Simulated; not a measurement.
# Geometry relaxation of NiF₄

- system: NiF₄, multiplicity 3, SMILES [F][Ni]([F])([F])[F]
- method: UKS r2SCAN-D4/def2-TZVPP

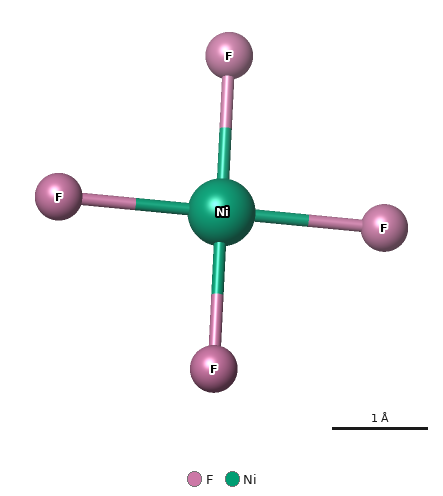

*The starting structure (ball-and-stick view, seen at a tilt). Sticks mark near contacts.*

Bond lengths as drawn: F–Ni 1.74 Å.

**Input file**
```yaml
crystal:
  periodic: [false, false, false]
  atoms:
    - { symbol: F, position_ang: [-0.42767636, 1.66748203, -0.24357905] }
    - { symbol: Ni, position_ang: [1.709e-05, 2.886e-05, 2.052e-05] }
    - { symbol: F, position_ang: [0.42771236, -1.66742622, 0.24359919] }
    - { symbol: F, position_ang: [-1.66290405, -0.45827781, -0.21748598] }
    - { symbol: F, position_ang: [1.66294097, 0.45833314, 0.21751532] }
magnetization:
  spin_polarized: true
  initial_magnetization: 2
basis:
  gaussian: { orbitals: def2-TZVPP }
hamiltonian:
  xc: r2scan
  dispersion: d4
relax:
  f_tol: 0.002
  max_steps: 150
```

Run on 4 threads of Arm Neoverse V2, 24 GiB of memory available, shared host.

Run as:
```bash
dft run input.yaml --threads 4 --pin off --max-ram 10240MiB --backend cpu --events-out ev --progress --plain --runs-dir out
```

**The program's output**
```
The last accepted step is kept in [file] (removed where the run ends without a failure and the disk answers)
Engine: dft, aarch64-unknown-linux-gnu
Functional definition: r2SCAN
  parameter k0 = 0.174
  parameter k1 = 0.065
  parameter a1 = 4.9479
  exchange = r2scan_x(k0 = k0, k1 = k1, a1 = a1)
  correlation = r2scan_c
1107 factors; their error is unknown
mean field evaluation 1: about -51890.8626 eV, gradient 8.8e1 eV
mean field evaluation 2: about -51674.0100 eV, gradient 3.3e2 eV
mean field evaluation 4: about -51861.0761 eV, gradient 1.3e2 eV
mean field evaluation 8: about -51910.3643 eV, gradient 1.9e-1 eV
mean field evaluation 16: about -51910.6575 eV, gradient 5.8e-2 eV
mean field evaluation 32: about -51890.8626 eV, gradient 8.8e1 eV
mean field evaluation 64: about -51910.3660 eV, gradient 1.2e-2 eV
mean field evaluation 96: about -51910.5391 eV, gradient 2.5e0 eV
mean field evaluation 128: about -51910.5078 eV, gradient 5.8e0 eV
mean field evaluation 160: about -51909.2781 eV, gradient 2.7e-1 eV
mean field -51910.65756627 eV, -1907.6814792531 hartree, gradient 4.2e-6 eV, S^2 2.014317; 11 other end points of the search recorded, 0 dependent functions left out
the calculation of the forces begins
reference -51910.65757525 eV, -1907.6814795829 hartree; 33, 31 occupied and 155, 157 virtual orbitals, 1107 factors
relax step   1: F+E_penalty+E_count = -51910.67504883 eV  Δ(F+E_penalty+E_count) = +0.000e0 eV  max|allowed force component| = 7.477e-1 eV/Å  Δτ_max = 0.0000 Å  (828 SCF iters, accepted)
these checks for a lower state are left out or cut short: starts, cluster_reference, orbital_swaps, neighbouring_geometries, increment
1107 factors; their error is unknown
mean field evaluation 192: about -51910.6915 eV, gradient 1.5e-5 eV
mean field -51910.69147611 eV, -1907.6827254165 hartree, gradient 7.5e-6 eV, S^2 2.013569; 0 other end points of the search recorded, 0 dependent functions left out
the calculation of the forces begins
reference -51910.69148522 eV, -1907.6827257512 hartree; 33, 31 occupied and 155, 157 virtual orbitals, 1107 factors
relax step   2: F+E_penalty+E_count = -51910.70900117 eV  Δ(F+E_penalty+E_count) = -3.395e-2 eV  max|allowed force component| = 4.241e-1 eV/Å  Δτ_max = 0.0138 Å  (67 SCF iters, accepted)
these checks for a lower state are left out or cut short: starts, cluster_reference, orbital_swaps, neighbouring_geometries, increment
1107 factors; their error is unknown
mean field -51910.70611663 eV, -1907.6832634459 hartree, gradient 7.3e-6 eV, S^2 2.012703; 0 other end points of the search recorded, 0 dependent functions left out
the calculation of the forces begins
reference -51910.70612591 eV, -1907.6832637870 hartree; 33, 31 occupied and 155, 157 virtual orbitals, 1107 factors
relax step   3: F+E_penalty+E_count = -51910.72369542 eV  Δ(F+E_penalty+E_count) = -1.469e-2 eV  max|allowed force component| = 3.363e-2 eV/Å  Δτ_max = 0.0176 Å  (67 SCF iters, accepted)
these checks for a lower state are left out or cut short: starts, cluster_reference, orbital_swaps, neighbouring_geometries, increment
1107 factors; their error is unknown
mean field evaluation 224: about -51910.7062 eV, gradient 4.0e-6 eV
mean field -51910.70620630 eV, -1907.6832667410 hartree, gradient 4.0e-6 eV, S^2 2.012764; 0 other end points of the search recorded, 0 dependent functions left out
the calculation of the forces begins
reference -51910.70621557 eV, -1907.6832670816 hartree; 33, 31 occupied and 155, 157 virtual orbitals, 1107 factors
relax step   4: F+E_penalty+E_count = -51910.72378109 eV  Δ(F+E_penalty+E_count) = -8.567e-5 eV  max|allowed force component| = 2.458e-3 eV/Å  Δτ_max = 0.0013 Å  (58 SCF iters, accepted)
these checks for a lower state are left out or cut short: starts, cluster_reference, orbital_swaps, neighbouring_geometries, increment
1107 factors; their error is unknown
mean field -51910.70620647 eV, -1907.6832667474 hartree, gradient 9.9e-6 eV, S^2 2.012760; 0 other end points of the search recorded, 0 dependent functions left out
the calculation of the forces begins
reference -51910.70621574 eV, -1907.6832670880 hartree; 33, 31 occupied and 155, 157 virtual orbitals, 1107 factors
relax step   5: F+E_penalty+E_count = -51910.72378155 eV  Δ(F+E_penalty+E_count) = -4.611e-7 eV  max|allowed force component| = 1.231e-4 eV/Å  Δτ_max = 0.0001 Å  (52 SCF iters, accepted)
1107 factors; their error is unknown
mean field evaluation 256: about -51892.0705 eV, gradient 8.6e1 eV
mean field evaluation 288: about -51909.5156 eV, gradient 2.1e0 eV
mean field evaluation 320: about -51910.4301 eV, gradient 1.3e0 eV
mean field evaluation 352: about -51909.1484 eV, gradient 3.3e0 eV
mean field evaluation 384: about -51909.1545 eV, gradient 2.6e0 eV
```

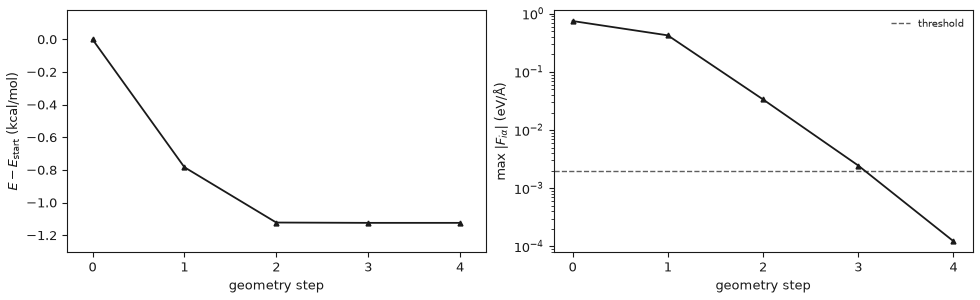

*Progress of the relaxation, step by step (the first geometry is step 0 here and step 1 in the log).*

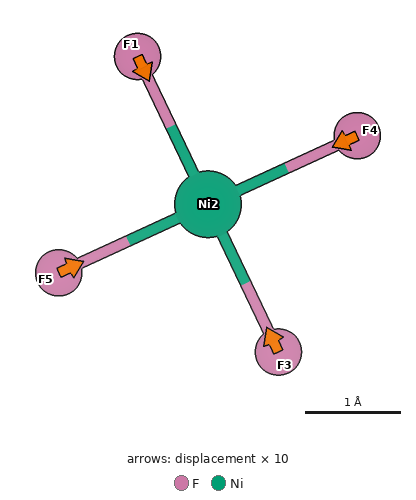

*The starting structure with the displacements as orange arrows, magnified 10 times (ball-and-stick view, seen at a tilt). The two geometries are laid on each other by the best rigid fit.*

The largest moves after the best rigid fit, 0.030 Å, are those of F1, F3, F4 and F5. Ni stays in place. Among the contacts that change: F1–Ni2 1.739 → 1.708 Å. Over 4 geometry steps the energy falls by 1.12 kcal/mol. The largest force component goes from 0.75 to 0.00012 eV/Å. (Atoms are counted from 1 in the order of the input.)

```
mean field -51910.70620647 eV, -1907.6832667474 hartree, gradient 9.9e-6 eV, S^2 2.012760; 11 other end points of the search recorded, 0 dependent functions left out
the calculation of the forces begins
reference -51910.70621574 eV, -1907.6832670880 hartree; 33, 31 occupied and 155, 157 virtual orbitals, 1107 factors
Total energy: -51910.72379082 eV, -1907.6839129602 hartree
Atom 0 at    -0.420233     1.638461    -0.239339 Å, force    -0.000032     0.000123    -0.000018 eV/Å
Atom 1 at     0.000018     0.000028     0.000014 Å, force     0.000001    -0.000000    -0.000003 eV/Å
Atom 2 at     0.420268    -1.638405     0.239360 Å, force     0.000032    -0.000123     0.000018 eV/Å
Atom 3 at    -1.633962    -0.450301    -0.213698 Å, force    -0.000123    -0.000034    -0.000015 eV/Å
Atom 4 at     1.633998     0.450357     0.213732 Å, force     0.000122     0.000034     0.000018 eV/Å
Dipole moment:    -0.000000     0.000000     0.000001 e Å
```

**Trajectory as extended XYZ (Å, eV, eV/Å), 5 frames, from step=1 to step=5**
```
5
Properties=species:S:1:pos:R:3:forces:R:3 step=1 energy=-51910.67505
F    -0.4277    1.6675   -0.2436    0.1918  -0.7477   0.1092
Ni    0.0000    0.0000    0.0000    0.0000   0.0000  -0.0001
F     0.4277   -1.6674    0.2436   -0.1918   0.7477  -0.1092
F    -1.6629   -0.4583   -0.2175    0.7456   0.2055   0.0975
F     1.6629    0.4583    0.2175   -0.7456  -0.2055  -0.0975
5
Properties=species:S:1:pos:R:3:forces:R:3 step=2 energy=-51910.70900
F    -0.4243    1.6542   -0.2416    0.1088  -0.4241   0.0620
Ni    0.0000    0.0000    0.0000    0.0000   0.0000   0.0000
F     0.4243   -1.6542    0.2417   -0.1088   0.4241  -0.0619
F    -1.6497   -0.4546   -0.2158    0.4230   0.1166   0.0553
F     1.6497    0.4547    0.2158   -0.4230  -0.1166  -0.0553
5
Properties=species:S:1:pos:R:3:forces:R:3 step=3 energy=-51910.72370
F    -0.4199    1.6373   -0.2392   -0.0086   0.0336  -0.0049
Ni    0.0000    0.0000    0.0000    0.0000   0.0000   0.0000
F     0.4200   -1.6372    0.2392    0.0086  -0.0336   0.0049
F    -1.6328   -0.4500   -0.2135   -0.0335  -0.0092  -0.0044
F     1.6328    0.4500    0.2136    0.0335   0.0092   0.0044
5
Properties=species:S:1:pos:R:3:forces:R:3 step=4 energy=-51910.72378
F    -0.4203    1.6386   -0.2394    0.0006  -0.0025   0.0004
Ni    0.0000    0.0000    0.0000    0.0000   0.0000   0.0000
F     0.4203   -1.6385    0.2394   -0.0006   0.0025  -0.0004
F    -1.6341   -0.4503   -0.2137    0.0025   0.0007   0.0003
F     1.6341    0.4504    0.2137   -0.0025  -0.0007  -0.0003
5
Properties=species:S:1:pos:R:3:forces:R:3 step=5 energy=-51910.72378
F    -0.4202    1.6385   -0.2393    0.0000   0.0001   0.0000
Ni    0.0000    0.0000    0.0000    0.0000   0.0000   0.0000
F     0.4203   -1.6384    0.2394    0.0000  -0.0001   0.0000
F    -1.6340   -0.4503   -0.2137   -0.0001   0.0000   0.0000
F     1.6340    0.4504    0.2137    0.0001   0.0000   0.0000
```

**Results in brief**

```tsv
quantity	value
outcome	converged
total energy	−51910.7238 eV
mean-field energy	−51910.7062 eV
⟨S²⟩	2.013
SCF solution under orbital rotations	stable
largest force (length of the vector) at the end	under 0.001 eV/Å
wall time	3 min (CPU time 12 min)
peak memory	0.61 GiB
```
